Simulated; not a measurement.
Single-point calculation of SnCl₂F₂ (charge +1)

The run: single-point calculation of SnCl₂F₂, charge +1, multiplicity 2. Method and program: HF/3-21G, UHF.

The geometry was optimised with HF/3-21G.

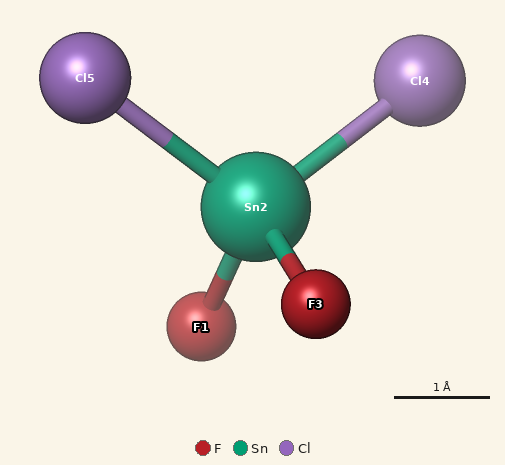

*The input geometry (ball-and-stick view, seen at a tilt; atoms are numbered from 1 in the order of the input). Sticks mark near contacts.*

Bond lengths as drawn: Cl–Sn 2.35 Å and F–Sn 1.86 Å.

## The input
```yaml
crystal:
  periodic: [false, false, false]
  atoms:
    - {symbol: F, position_ang: [-0.093121, -0.352893, 1.874329]}
    - {symbol: Sn, position_ang: [0.056263, -0.061559, 0.038413]}
    - {symbol: F, position_ang: [1.519034, -1.099377, -0.472487]}
    - {symbol: Cl, position_ang: [-1.892783, -0.774443, -1.073734]}
    - {symbol: Cl, position_ang: [0.460507, 2.214672, -0.407921]}
basis:
  gaussian:
    orbitals: 3-21G.json
total_charge: 1
magnetization:
  spin_polarized: true
  initial_magnetization: 1
hamiltonian:
  xc: hf
```

Run on 1 thread of Arm Neoverse V2, 24 GiB of memory available, shared host.

Launched with:
```bash
dft run molecule.yaml --threads 1 --pin off --max-ram 3480MiB --events-out events.jsonl --progress --plain --runs-dir runs
```

## Output
```
Functional definition: HF
  name "HF"
  exchange = exact_x
  correlation = 0
875 factors; integrals over basis functions are off by at most 1.8e-4 eV
mean field evaluation 1: about -193434.6046 eV, gradient 4.0e1 eV
mean field evaluation 2: about -193434.6216 eV, gradient 4.0e1 eV
mean field evaluation 4: about -193440.2392 eV, gradient 2.0e0 eV
mean field evaluation 8: about -193440.4370 eV, gradient 3.6e-1 eV
mean field evaluation 16: about -193440.4530 eV, gradient 3.8e-2 eV
mean field evaluation 32: about -193440.8235 eV, gradient 5.8e-3 eV
mean field evaluation 64: about -193440.7769 eV, gradient 3.2e-1 eV
mean field evaluation 96: about -193440.4790 eV, gradient 9.9e-1 eV
mean field evaluation 128: about -193438.5212 eV, gradient 1.1e0 eV
mean field evaluation 160: about -193437.9788 eV, gradient 6.0e-1 eV
mean field evaluation 192: about -193440.4737 eV, gradient 2.0e0 eV
mean field evaluation 224: about -193440.4531 eV, gradient 1.2e-3 eV
mean field -193440.82349612 eV, -7108.8191445831 hartree, gradient 4.7e-6 eV, S^2 0.752687; 5 other end points of the search recorded, 0 dependent functions left out
reference -193440.82349612 eV, -7108.8191445831 hartree; 51, 50 occupied and 26, 27 virtual orbitals, 875 factors
Total energy: -193440.82349612 eV, -7108.8191445831 hartree
```

## Results in brief

| quantity | value |
| --- | --- |
| outcome | converged |
| total energy | −7108.819145 hartree |
| basis functions | 77 |
| ⟨S²⟩ | 0.753 |
| SCF solution under orbital rotations | stable |
| wall time | 21 s |
| peak memory | 0.3 GiB |
